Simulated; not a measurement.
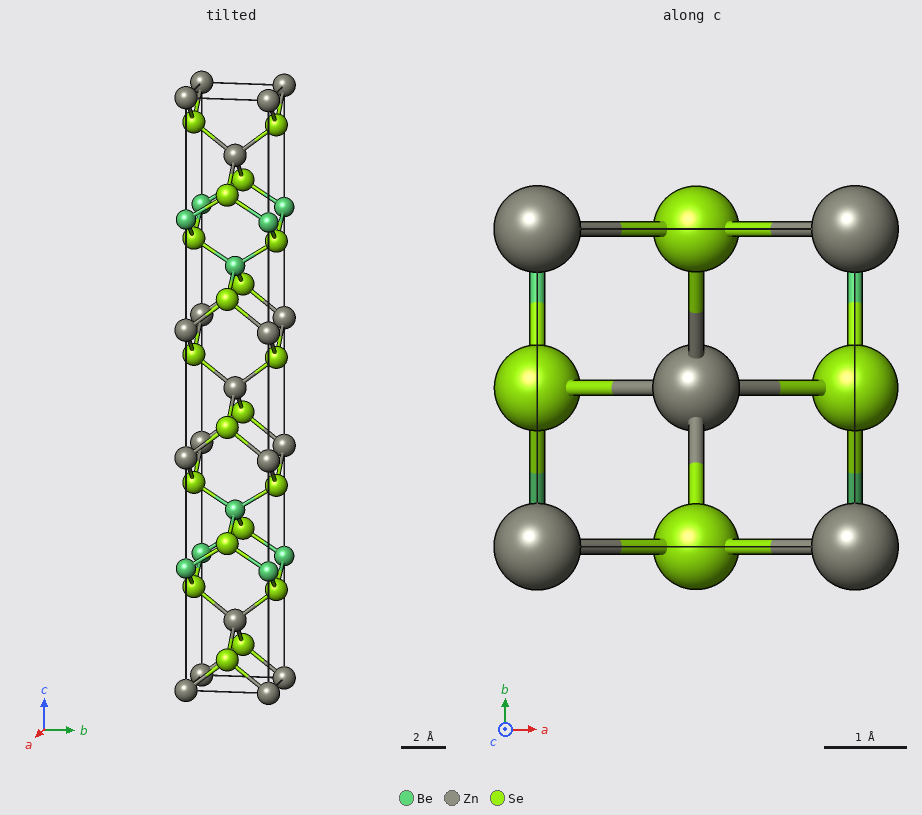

Crystal structure, ball-and-stick style, seen slightly off an axis and along the c axis. The outline marks the conventional unit cell.

Be2Zn3Se5, space group I-4m2 (No. 119), a = 3.878 Å, b = 3.878 Å, c = 27.863 Å, α = 90.00°, β = 90.00°, γ = 90.00°. Starting structure: a structure type filled with these elements by a generator (whether the compound takes this form wasn't checked). Earlier steps of the study, as a rule a relaxation of our own, may have changed the cell and positions, so they can lie some per cent off the listed ones. The program was used for an electronic-structure calculation on it.

This one geometry was computed with an electronic-structure code (DFT, plane waves, PAW) at three levels of theory: PBE, PBEsol and r2SCAN.

### Which level gives the highest pressure at this volume, and what does that say about its equilibrium volume?

Highest: PBE (0.0 GPa), which points to the largest equilibrium volume. Lowest, with the smallest volume: PBEsol (-2.8 GPa). Levels within 0.5 GPa of each other can't be told apart.

### How does the band gap change with the level of theory?

PBEsol: a gap of 1.76 eV, direct; PBE: a gap of 1.87 eV, direct; r2SCAN: a gap of 2.44 eV, direct.

### Collect the results in a table.

| level | cutoff (eV) | k-mesh of the run's cell | gap (eV) | pressure (GPa) |
| --- | --- | --- | --- | --- |
| PBE | 420 | 10×10×10 | 1.87 | 0.0 |
| PBEsol | 420 | 10×10×10 | 1.76 | -2.8 |
| r2SCAN | 500 | 10×10×10 | 2.44 | -1.7 |

Gaps are taken on the k-mesh, the band path or extra points of each run.

Wall-clock times with 10 atoms in the input: PBEsol single point, 4.6 min; PBE single point, 5 min; r2SCAN single point, 7.6 min. They ran on 4 threads of Arm Neoverse V2. Launch command: `dft run input.yaml --threads 4 --pin off --max-ram 8192MiB --backend cpu --events-out ev --progress --plain --runs-dir out`. Each time covers all that its run computed. The hosts were shared with other jobs. The program was a development build.
